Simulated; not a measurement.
# The alpha-Ga2Se3 ferroelectric layer monolayer under a gate

How does the alpha-Ga2Se3 ferroelectric layer monolayer take up charge from its gate?

Method: plane-wave DFT, PBE-D3(BJ), built-in PAW.

### 1. The starting structure

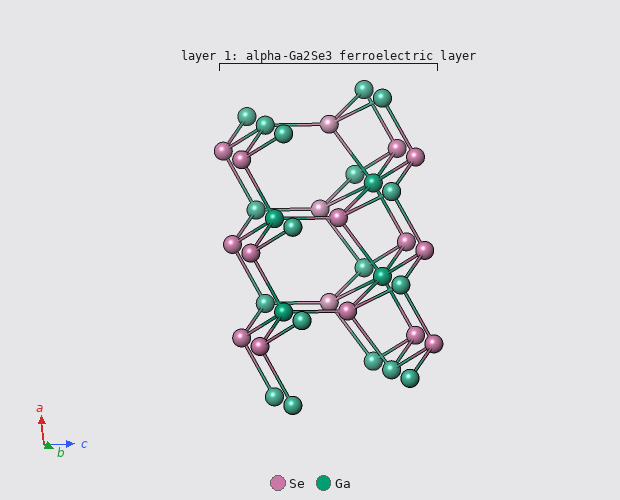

The starting structure, seen from the side, with the c axis across the page (selenium pink, gallium teal). 2×1×1 cells are drawn. Some periodic images of atoms are drawn too.

The cell holds 5 atoms: 3 Se and 2 Ga. Cell: a = 3.840 Å, b = 3.840 Å, c = 44.170 Å, α = 90.0°, β = 90.0°, γ = 120.0°. Vacuum lies along c.

Coordinates:

```cif
data_structure
_symmetry_space_group_name_H-M 'P 1'
_symmetry_Int_Tables_number 1
_cell_length_a 3.8400
_cell_length_b 3.8400
_cell_length_c 44.1701
_cell_angle_alpha 90.000
_cell_angle_beta 90.000
_cell_angle_gamma 120.000
_cell_volume 564.06
loop_
_atom_site_label
_atom_site_type_symbol
_atom_site_fract_x
_atom_site_fract_y
_atom_site_fract_z
_atom_site_occupancy
Se1 Se 0.00000 0.00000 0.42563 1
Ga2 Ga 0.33333 0.66667 0.45369 1
Se3 Se 0.33333 0.66667 0.50848 1
Ga4 Ga 0.66667 0.33333 0.54607 1
Se5 Se 0.00000 0.00000 0.57437 1
```

### 2. Relaxation

The starting cell is a guess, so the in-plane lattice and the atoms are relaxed first, with the slab cut off from its images along the normal.

Input file input.yaml:

```yaml
crystal:
  lattice:
    - [3.84, 0.0, 0.0]
    - [-1.92, 3.3255375505, 0.0]
    - [0.0, 0.0, 44.1701484463]
  atoms:
    - { symbol: Se, position: [0.0, 0.0, 0.425626824] }
    - { symbol: Ga, position: [0.3333333333, 0.6666666667, 0.4536891258] }
    - { symbol: Se, position: [0.3333333333, 0.6666666667, 0.5084772595] }
    - { symbol: Ga, position: [0.6666666667, 0.3333333333, 0.5460735201] }
    - { symbol: Se, position: [0.0, 0.0, 0.574373176] }
  periodic: [true, true, false]
kpoints:
  mp_grid: { grid: [12, 12, 1] }
hamiltonian:
  xc: pbe
  dispersion: d3bj
scf:
  occupations: { method: fermi_dirac, width: 0.05 }
  convergence: { dr2_threshold: 1.0e-09 }
relax:
  f_tol: 0.004
  max_steps: 90
  cell: {}
output:
  write_potential: true
  write_density: true
  volumetric_format: npy
```

On the command line:

```sh
$ dft run input.yaml --threads 4 --pin off --max-ram 16384MiB --backend cpu --events-out ev --progress --plain --runs-dir out
```

Numbers of over 12 decimals in the logs are rounded to 6 here.

Log:

```text
Warning: relax.cell: scf.convergence.dr2_threshold = 1e-9 eV is looser than the 1.82103044212e-10 eV advised for a relaxation that steers and ends on the stress (1e-10 eV for each atom of the cell: 5, times the square of relax.cell.stress_2d_tol = 0.05 N/m over 16.6 Å (the atoms' height at the walk's start and 5 Å past either face), 3.017e-2 GPa, over a crystal's default 0.05). What an SCF threshold leaves in a stress goes as its square root, and in the free energy as the threshold itself, and one threshold admits the most on a small cell: [figures from the program's tests cut] Set scf.convergence.dr2_threshold to 1.82103044212e-10 eV or tighter. [rest of the remark cut]
Engine: dft, aarch64-unknown-linux-gnu
Pseudopotentials: kind: paw
Pseudopotential: Se, paw, valence charge 16, recommended cutoff 420 eV (normal), Se.paw
Pseudopotential: Ga, paw, valence charge 13, recommended cutoff 420 eV (normal), Ga.paw
Functional definition: PBE
  parameter kappa = 0.804
  parameter beta = 0.066725
  exchange = pbe_x(kappa = kappa, mu = beta*pi^2/3)
  correlation = pbe_c(beta = beta)
Crystal: 5 atoms, lattice volume = 564.056 Å³
Basis set: ecut = 420 eV, 10983 PW (Γ), exchange–correlation on 54×54×600 points (8 copies of the dense FFT grid, shifted against one another)
Bands: 45, of which v1, the nominal top of the filled ones, is band 37 counted from 1 (36 counted from 0)
Symmetry: 6 space group operations
Space group: P3m1 (ITA 156), of the structure as read, at distance tolerance 8.3e-5 Å
k-points: 19 of 144 (time reversal used)
Non-local potential: Se, projectors of the file, l = 0: 2, l = 1: 2, l = 2: 3, l = 3: 1
Non-local potential: Ga, projectors of the file, l = 0: 2, l = 1: 2, l = 2: 3, l = 3: 1
PAW form: soft (Blöchl's): semilocal exchange-correlation on the pseudo side does not see the compensation charge
PAW one-centre angular grid: Se, 590 points (default); XC on 64 Gauss nodes
PAW one-centre angular grid: Ga, 590 points (default); XC on 64 Gauss nodes
Initial density: superposition of atomic densities (neutral atoms: chi_scale 0, normalization atom), corrected by the library's trained network
Initial wavefunctions: pseudopotential atomic-orbital guess
Functional: x = pbe(κ = 0.804, μ = 0.219515), c = pbe(β = 0.066725)
SCF iter   1: F=—  HF=-23977.003235 eV  |F-HF|=—  |Δ(HF+E_count)|=         —  Δρ=1.31e-3  dr2=1.71e-1  ethr=1.77e-3  ⟨swp⟩=11.4  Hψ=4167  notcnv=0  defer=19
preconditioner: auto → Resta (q_TF=auto, 1.945 Å⁻¹)  ε∞=1.5  [insulator: Δε(μ)=1.099 eV  Ē_g=14.081 eV  σ=0.050 eV  W_gap=1.00  n_scr=68 (ndim 8)  ℏωp=10.4 eV  f_vac=0.770  D(μ)=0.00/eV (n_scr^D=0)  ε∞_Penn≈1.5  vacuum switching on, ρ_ref=1.4e-2 e/Å³]
SCF iter   2: F=—  HF=-23977.101275 eV  |F-HF|=—  |Δ(HF+E_count)|=   9.80e-2  Δρ=3.51e-3  dr2=1.61e0  ethr=2.31e-4  ⟨swp⟩=4.8  Hψ=1798  notcnv=0  defer=42  recentre
SCF iter   3: F=—  HF=-23976.983212 eV  |F-HF|=—  |Δ(HF+E_count)|=   1.18e-1  Δρ=4.76e-4  dr2=1.52e-2  ethr=2.31e-4  ⟨swp⟩=4.4  Hψ=1371  notcnv=0  defer=42
SCF iter   4: F=—  HF=-23976.982336 eV  |F-HF|=—  |Δ(HF+E_count)|=   8.76e-4  Δρ=2.61e-4  dr2=5.71e-4  ethr=2.05e-5  ⟨swp⟩=2.0  Hψ=1115  notcnv=0  defer=40
SCF iter   5: F=—  HF=-23976.982851 eV  |F-HF|=—  |Δ(HF+E_count)|=   5.15e-4  Δρ=1.36e-4  dr2=2.59e-4  ethr=7.71e-7  ⟨swp⟩=3.1  Hψ=1708  notcnv=0  defer=40
SCF iter   6: F=—  HF=-23976.982984 eV  |F-HF|=—  |Δ(HF+E_count)|=   1.33e-4  Δρ=1.34e-4  dr2=1.52e-4  ethr=3.50e-7  ⟨swp⟩=2.6  Hψ=1385  notcnv=0  defer=40
SCF iter   7: F=—  HF=-23976.982948 eV  |F-HF|=—  |Δ(HF+E_count)|=   3.65e-5  Δρ=6.72e-5  dr2=8.17e-5  ethr=2.05e-7  ⟨swp⟩=2.2  Hψ=1236  notcnv=0  defer=40
SCF iter   8: F=—  HF=-23976.982952 eV  |F-HF|=—  |Δ(HF+E_count)|=   4.11e-6  Δρ=2.62e-5  dr2=1.02e-5  ethr=1.10e-7  ⟨swp⟩=2.0  Hψ=1171  notcnv=0  defer=40
SCF iter   9: F=—  HF=-23976.982947 eV  |F-HF|=—  |Δ(HF+E_count)|=   4.57e-6  Δρ=9.70e-6  dr2=1.10e-6  ethr=1.38e-8  ⟨swp⟩=2.3  Hψ=1299  notcnv=0  defer=40
SCF iter  10: F=—  HF=-23976.982929 eV  |F-HF|=—  |Δ(HF+E_count)|=   1.82e-5  Δρ=2.08e-6  dr2=6.91e-8  ethr=1.48e-9  ⟨swp⟩=2.8  Hψ=1558  notcnv=0  defer=41
SCF iter  11: F=—  HF=-23976.982929 eV  |F-HF|=—  |Δ(HF+E_count)|=   4.58e-9  Δρ=8.66e-7  dr2=3.23e-8  ethr=9.34e-11  ⟨swp⟩=2.8  Hψ=1336  notcnv=0  defer=41
SCF iter  12: F=—  HF=-23976.982929 eV  |F-HF|=—  |Δ(HF+E_count)|=   6.38e-9  Δρ=3.79e-7  dr2=6.80e-9  ethr=4.37e-11  ⟨swp⟩=2.2  Hψ=995  notcnv=0  defer=41
SCF iter  13: F=-23976.982929 eV  HF=-23976.982929 eV  |F-HF|=1.83e-9  |Δ(HF+E_count)|=  7.24e-10  Δρ=1.71e-7  dr2=1.82e-10  ethr=1.35e-12  ⟨swp⟩=8.3  Hψ=5755  notcnv=0
SCF 1 converged in 13 iterations: F = -23976.982929 eV  dr2 = 1.82e-10
  greatest PAW one-centre occupation: 1.000 electrons in one spin orbital (limit 2), on the Se atom at site 4 (counted from 0), in its partial waves of l = 2
relax step   1: F+E_penalty+E_count = -23976.98292912 eV  Δ(F+E_penalty+E_count) = +0.000e0 eV  max|allowed force component| = 7.779e-1 eV/Å  Δτ_max = 0.0000 Å  P = -2.502 N/m  Ω = 564.056 Å³  fix = [c, alpha, beta]  reactions: c -0.000 N/m  (13 SCF iters, accepted)
Crystal: 5 atoms, lattice volume = 558.676 Å³
Basis set: ecut = 420 eV, 10899 PW (Γ), exchange–correlation on 54×54×600 points (8 copies of the dense FFT grid, shifted against one another)
Initial density: handed on by an earlier stage of this run
Initial wavefunctions: those handed on with the density
iter 1 solved again at ethr=2.38e-4 eV; its pass at ethr=3.10e-3 eV (dr2=1.76e-1 eV) is discarded
SCF iter   1: F=—  HF=-23977.088744 eV  |F-HF|=—  |Δ(HF+E_count)|=         —  Δρ=5.30e-3  dr2=1.78e-1  ethr=2.38e-4  ⟨swp⟩=3.6  Hψ=4349  notcnv=0
preconditioner: auto → Resta (q_TF=auto, 1.948 Å⁻¹)  ε∞=1.5  [insulator: Δε(μ)=1.075 eV  Ē_g=14.338 eV  σ=0.050 eV  W_gap=1.00  n_scr=68 (ndim 8)  ℏωp=10.4 eV  f_vac=0.778  D(μ)=0.00/eV (n_scr^D=0)  ε∞_Penn≈1.5  vacuum switching on, ρ_ref=1.5e-2 e/Å³]
SCF iter   2: F=—  HF=-23977.153916 eV  |F-HF|=—  |Δ(HF+E_count)|=   6.52e-2  Δρ=3.81e-3  dr2=1.11e0  ethr=2.38e-4  ⟨swp⟩=5.1  Hψ=2374  notcnv=0  defer=48  recentre
preconditioner: auto → LDOS  [insulator: Δε(μ)=0.327 eV  Ē_g=14.097 eV  σ=0.050 eV  W_gap=0.86  n_scr=68 (ndim 8)  ℏωp=10.4 eV  f_vac=0.778  D(μ)=0.07/eV (n_scr^D=2)  ε∞_Penn≈1.5  β→1.0]
SCF iter   3: F=—  HF=-23977.078493 eV  |F-HF|=—  |Δ(HF+E_count)|=   7.54e-2  Δρ=3.84e-3  dr2=9.42e-2  ethr=2.38e-4  ⟨swp⟩=5.2  Hψ=1481  notcnv=0  defer=55
SCF iter   4: F=—  HF=-23977.070131 eV  |F-HF|=—  |Δ(HF+E_count)|=   8.36e-3  Δρ=1.30e-3  dr2=5.01e-3  ethr=1.27e-4  ⟨swp⟩=3.5  Hψ=1418  notcnv=0  defer=51
[...]
SCF iter   3: F=—  HF=-23977.089839 eV  |F-HF|=—  |Δ(HF+E_count)|=   6.48e-3  Δρ=1.15e-3  dr2=9.60e-3  ethr=2.46e-5  ⟨swp⟩=3.5  Hψ=1277  notcnv=0  defer=44
SCF iter   4: F=—  HF=-23977.088984 eV  |F-HF|=—  |Δ(HF+E_count)|=   8.55e-4  Δρ=6.76e-4  dr2=1.15e-3  ethr=1.30e-5  ⟨swp⟩=2.3  Hψ=971  notcnv=0  defer=42
SCF iter   5: F=—  HF=-23977.088965 eV  |F-HF|=—  |Δ(HF+E_count)|=   1.91e-5  Δρ=9.99e-5  dr2=4.80e-5  ethr=1.55e-6  ⟨swp⟩=2.9  Hψ=1358  notcnv=0  defer=42
SCF iter   6: F=—  HF=-23977.088980 eV  |F-HF|=—  |Δ(HF+E_count)|=   1.58e-5  Δρ=3.77e-5  dr2=7.34e-6  ethr=6.48e-8  ⟨swp⟩=2.4  Hψ=1488  notcnv=0  defer=42
SCF iter   7: F=—  HF=-23977.088981 eV  |F-HF|=—  |Δ(HF+E_count)|=   7.89e-7  Δρ=1.31e-5  dr2=6.43e-7  ethr=9.92e-9  ⟨swp⟩=2.8  Hψ=1603  notcnv=0  defer=42
SCF iter   8: F=—  HF=-23977.088962 eV  |F-HF|=—  |Δ(HF+E_count)|=   1.89e-5  Δρ=5.62e-6  dr2=1.12e-7  ethr=8.68e-10  ⟨swp⟩=2.8  Hψ=1448  notcnv=0  defer=43
SCF iter   9: F=—  HF=-23977.088962 eV  |F-HF|=—  |Δ(HF+E_count)|=   2.32e-8  Δρ=1.45e-6  dr2=9.65e-9  ethr=1.51e-10  ⟨swp⟩=2.8  Hψ=1403  notcnv=0  defer=43
SCF iter  10: F=-23977.088962 eV  HF=-23977.088962 eV  |F-HF|=1.34e-9  |Δ(HF+E_count)|=   4.51e-9  Δρ=3.70e-7  dr2=4.41e-10  ethr=1.35e-12  ⟨swp⟩=8.9  Hψ=6435  notcnv=0
SCF 3 converged in 10 iterations: F = -23977.088962 eV  dr2 = 4.41e-10
relax step   3: F+E_penalty+E_count = -23977.08896233 eV  Δ(F+E_penalty+E_count) = -1.941e-2 eV  max|allowed force component| = 1.443e-1 eV/Å  Δτ_max = 0.0608 Å  P = -0.343 N/m  Ω = 552.924 Å³  energy of the carried Pulay correction = +3.997e-4 eV  fix = [c, alpha, beta]  reactions: c -0.000 N/m  (10 SCF iters, accepted)
[...]
relax step   4: F+E_penalty+E_count = -23977.09065189 eV  Δ(F+E_penalty+E_count) = -1.690e-3 eV  max|allowed force component| = 5.495e-2 eV/Å  Δτ_max = 0.0052 Å  P = -0.132 N/m  Ω = 550.812 Å³  energy of the carried Pulay correction = +4.764e-4 eV  fix = [c, alpha, beta]  reactions: c -0.000 N/m  (9 SCF iters, accepted)
[...]
relax step   5: F+E_penalty+E_count = -23977.09097054 eV  Δ(F+E_penalty+E_count) = -3.186e-4 eV  max|allowed force component| = 2.247e-3 eV/Å  Δτ_max = 0.0038 Å  P = -0.011 N/m  Ω = 549.864 Å³  energy of the carried Pulay correction = +5.109e-4 eV  fix = [c, alpha, beta]  reactions: c -0.000 N/m  (8 SCF iters, accepted)
Initial wavefunctions: pseudopotential atomic-orbital guess (no wavefunctions were taken with the density)
iter 1 solved again at ethr=6.11e-7 eV; its pass at ethr=3.10e-3 eV (dr2=4.52e-4 eV) is discarded
SCF iter   1: F=—  HF=-23977.090419 eV  |F-HF|=—  |Δ(HF+E_count)|=         —  Δρ=1.16e-5  dr2=2.34e-7  ethr=6.11e-7  ⟨swp⟩=4.9  Hψ=7363  notcnv=0
eigensolver tolerance schedule: the retry pair's looser diagonalisation over-reported the residual by 1931.71 of it (diagonalisation noise at 0.62 of the residual, at the tolerance the schedule requests for it); recorded, not acted on — ethr = c·dr2/N_el stays at c = 1.0e-1
preconditioner: auto → Resta (q_TF=auto, 1.953 Å⁻¹)  ε∞=1.5  [insulator: Δε(μ)=1.041 eV  Ē_g=14.271 eV  σ=0.050 eV  W_gap=1.00  n_scr=56 (ndim 8)  ℏωp=10.5 eV  f_vac=0.774  D(μ)=0.00/eV (n_scr^D=0)  ε∞_Penn≈1.5  vacuum switching on, ρ_ref=1.5e-2 e/Å³]
SCF iter   2: F=—  HF=-23977.090416 eV  |F-HF|=—  |Δ(HF+E_count)|=   3.27e-6  Δρ=1.10e-5  dr2=3.01e-7  ethr=3.16e-10  ⟨swp⟩=4.3  Hψ=2549  notcnv=0
SCF iter   3: F=—  HF=-23977.090416 eV  |F-HF|=—  |Δ(HF+E_count)|=   8.27e-8  Δρ=2.48e-6  dr2=2.98e-7  ethr=3.16e-10  ⟨swp⟩=2.0  Hψ=1273  notcnv=0
SCF iter   4: F=—  HF=-23977.090416 eV  |F-HF|=—  |Δ(HF+E_count)|=   7.43e-8  Δρ=3.26e-6  dr2=1.25e-6  ethr=3.16e-10  ⟨swp⟩=3.6  Hψ=1404  notcnv=0  recentre
SCF iter   5: F=—  HF=-23977.090416 eV  |F-HF|=—  |Δ(HF+E_count)|=   1.01e-7  Δρ=1.17e-6  dr2=6.70e-8  ethr=3.16e-10  ⟨swp⟩=2.3  Hψ=1009  notcnv=0
SCF iter   6: F=—  HF=-23977.090416 eV  |F-HF|=—  |Δ(HF+E_count)|=   6.37e-9  Δρ=3.29e-7  dr2=3.66e-9  ethr=9.06e-11  ⟨swp⟩=1.9  Hψ=1058  notcnv=0
SCF iter   7: F=-23977.090416 eV  HF=-23977.090416 eV  |F-HF|=4.58e-10  |Δ(HF+E_count)|=  2.00e-10  Δρ=1.25e-7  dr2=7.61e-11  ethr=1.35e-12  ⟨swp⟩=11.2  Hψ=6758  notcnv=0
SCF 6 converged in 7 iterations: F = -23977.090416 eV  dr2 = 7.61e-11
relax step   6: F+E_penalty+E_count = -23977.09041605 eV  Δ(F+E_penalty+E_count) = +5.545e-4 eV  max|allowed force component| = 2.252e-3 eV/Å  Δτ_max = 0.0000 Å  P = -0.009 N/m  Ω = 549.864 Å³  fix = [c, alpha, beta]  reactions: c -0.000 N/m  stress off target by 8.75e-3 N/m on what of the cell is left free  SCF on the basis re-selected at this cell (its energy is not comparable with the rows above)  (7 SCF iters)
basis re-selected at this cell: Δ(F+E_penalty+E_count) = +5.545e-4 eV, ΔP = +0.002 N/m vs the last step (what re-selecting the basis moved, of the pressure what is left beyond the Pulay correction that the steps carried, after the strain that the cell walked since its last selection, with what the two solves' SCF thresholds leave and, on support functions, any second-order correction that the steps lacked; it is no m [...]
SCF converged after 7 iterations
Free energy (F): -23977.090416 eV
Harris-Foulkes:  -23977.090416 eV  (|F-HF|=4.58e-10)
Internal energy: -23977.090414 eV  (E = F + TS)
E sigma→0 (E₀):  -23977.090415 eV
Entropy (-TS):   -0.000002 eV (-0.000 meV/atom)
Fermi energy:    -4.854022 eV
--- Per-component energies (eV) ---
  E_band       = -2243.459047
  E_kinetic    = 586.316656
  E_local      = -339365.676970  (includes V_loc(G=0)·N_el)
  E_nonlocal   = -934.066144
  E_hartree    = 169026.144071
  E_xc         = -449.361292
  E_vxc        = -408.726321  (∫ρ·V_xc dr)
  E_paw        = -9716.197551  (= ΣΔE_a)
  E_vpaw       = -173.593498  (= ΣTr[D̂ρ^β])
  E_aug_tail   = -0.002021  (compensation charges beyond the density's cutoff)
  E_ewald      = 156877.042754
  E_disp       = -1.289918  (pairwise vdW)
  E_smearing   = -0.000002  (= −TS)
  E_closure    = 0.000000  (closes the sum)
  Σ components = -23977.090416   (vs F -23977.090416, Δ=0.00e0)
--- Forces (eV/Å), atoms counted from 1 ---
  atom   1  Se     0.00000000    -0.00000000    -0.00112567
  atom   2  Ga     0.00000000     0.00000000     0.00039726
  atom   3  Se    -0.00000000    -0.00000000     0.00225244
  atom   4  Ga     0.00000000     0.00000000    -0.00207007
  atom   5  Se     0.00000000     0.00000000     0.00054737
  max |Σ_I F_I| component: 1.33e-6 eV/Å
--- 2D stress c σ (N/m, compression-positive) ---
       -0.008754      -0.000000      -0.000000
       -0.000000      -0.008754      -0.000000
       -0.000000      -0.000000      -0.000000
  P = ½ c Tr σ = -0.0088 N/m
--- Band table (eV; the first three rows and the last of 19) ---
  k-point 0: bands = [... 33 lower, -5.7664, -5.7664, -5.6291, -5.6291, -4.3844, -3.3758, -1.7056, -1.0227, ... 4 higher]
  k-point 1: bands = [... 33 lower, -6.3990, -6.0724, -5.8467, -5.4713, -3.9346, -2.9691, -1.4289, -1.2405, ... 4 higher]
  k-point 2: bands = [... 33 lower, -6.7698, -6.5037, -6.3440, -5.4258, -3.4384, -2.6917, -1.7036, -0.8527, ... 4 higher]
  k-point 18: bands = [... 33 lower, -8.2739, -7.9020, -7.4739, -5.9686, -3.4721, -2.9219, -1.2953, -0.4149, ... 4 higher]
  the weakly bound empty levels are not read free of the cell's end (no_gap_told)
--- Relaxed structure (5 steps of the walk, 5 accepted, 1 SCFs on fresh bases) ---
  F+E_penalty+E_count = -23977.09041605 eV   max|allowed force component| = 2.252e-3 eV/Å   (the final SCF, on the basis selected at the relaxed cell)
  cell:  # Å, volume = 549.8645 Å³
    - [3.791387, 0.0, 0]
    - [-1.895693, 3.283437, 0]
    - [0, 0, 44.1701484463]
  atoms:
    - { symbol: Se, position: [-1.0057307056529377e-17, -3.3306690739077814e-17, 0.428845] }
    - { symbol: Ga, position: [0.333333, 0.666667, 0.454971] }
    - { symbol: Se, position: [0.333333, 0.666667, 0.507990] }
    - { symbol: Ga, position: [0.666667, 0.333333, 0.544022] }
    - { symbol: Se, position: [-1.769615095615449e-17, -3.330669073907782e-17, 0.572411] }
```

Run time: 80 s. Hardware: 4 threads of Arm Neoverse V1, shared host; peak memory 1.1 GiB; 5.2 min of CPU time.

The steps of the relaxation:

```
step  energy less that of the first step (eV)  largest force component (eV/Å)  volume (Å³)
   1                                   0.0000                          0.7779       564.06
   2                                  -0.0866                          0.4446       558.68
   3                                  -0.1060                          0.1443       552.92
   4                                  -0.1077                          0.0549       550.81
   5                                  -0.1080                          0.0022       549.86
  6*                                  -0.1075                          0.0023       549.86
```

Relaxation steps marked * repeat the geometry before them on a plane-wave basis chosen anew for their cell, so energy and pressure can jump there.

The run keeps the 6 symmetry operations that it works with, so distortions that break them were not tested.

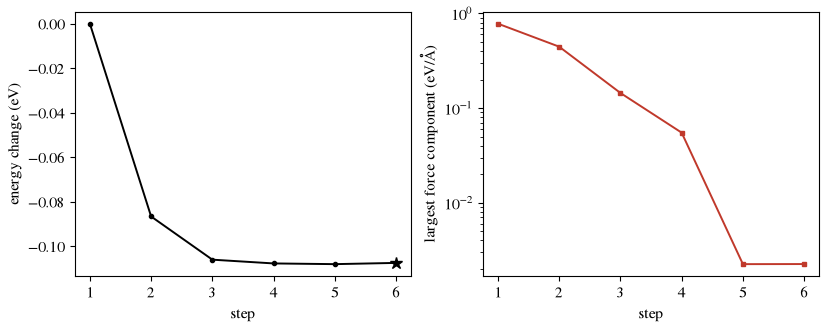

Energy and largest force along the relaxation. Stars mark steps on a basis chosen anew.

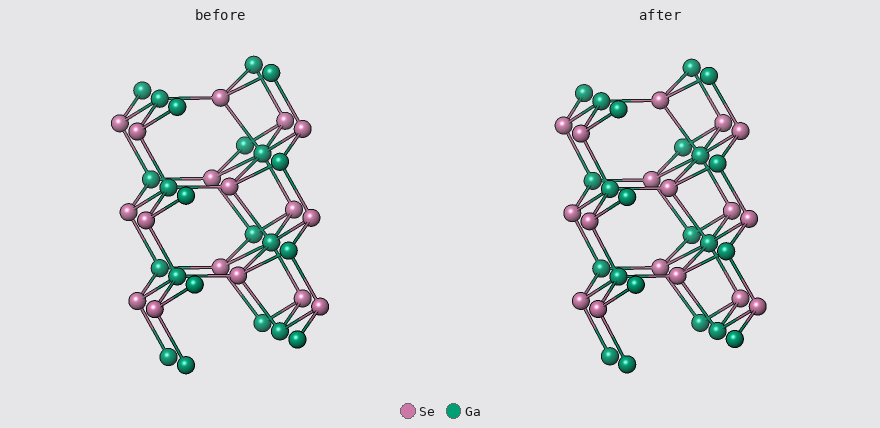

The structure before and after the relaxation, drawn at the same scale.

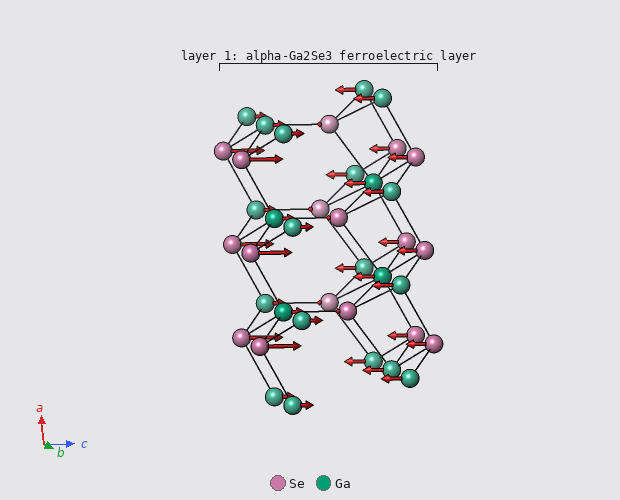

Displacements in the relaxation, exaggerated, measured against the changing cell; the longest in the cell stands for 0.14 Å. 2×1×1 cells are drawn. Some periodic images of atoms are drawn too.

```
cell as run  before  after  change
      a (Å)   3.840  3.791  -1.3 %
      b (Å)   3.840  3.791  -1.3 %
```

The atoms that moved most (Å, along periodic axes as changes of fractional coordinates times the final cell, across vacuum about the mean position):

```
atom     dx     dy      dz  length
 Se1  0.000  0.000   0.142   0.142
 Ga4  0.000  0.000  -0.091   0.091
 Se5  0.000  0.000  -0.087   0.087
 Ga2  0.000  0.000   0.057   0.057
 Se3  0.000  0.000  -0.022   0.022
```

The relaxed structure:

```xyz
5
Lattice="3.7914 0.0000 0.0000 -1.8957 3.2834 0.0000 0.0000 0.0000 44.1701" Properties=species:S:1:pos:R:3
Se    0.0000    0.0000   18.9422
Ga    0.0000    2.1890   20.0961
Se    0.0000    2.1890   22.4380
Ga    1.8957    1.0945   24.0295
Se    0.0000    0.0000   25.2835
```

The lattice constant a goes from 3.840 to 3.791 Å.

[end of part 1 of 4]

[Logs are printed without paths, hosts, clocks, repeated set-up lines and the standing remarks that a program may print on its own settings, such as how far it seeks lower states.]

[Hosts, paths, dates, database ids (printed as entryN), source tags and the programs' standing remarks are cut or masked in the printed files.]

[Maps of the electrostatic potential energy from the program leave out the sawtooth potential of an applied field or a dipole correction, so their vacuum need not be flat; planar profiles and work functions include it.]
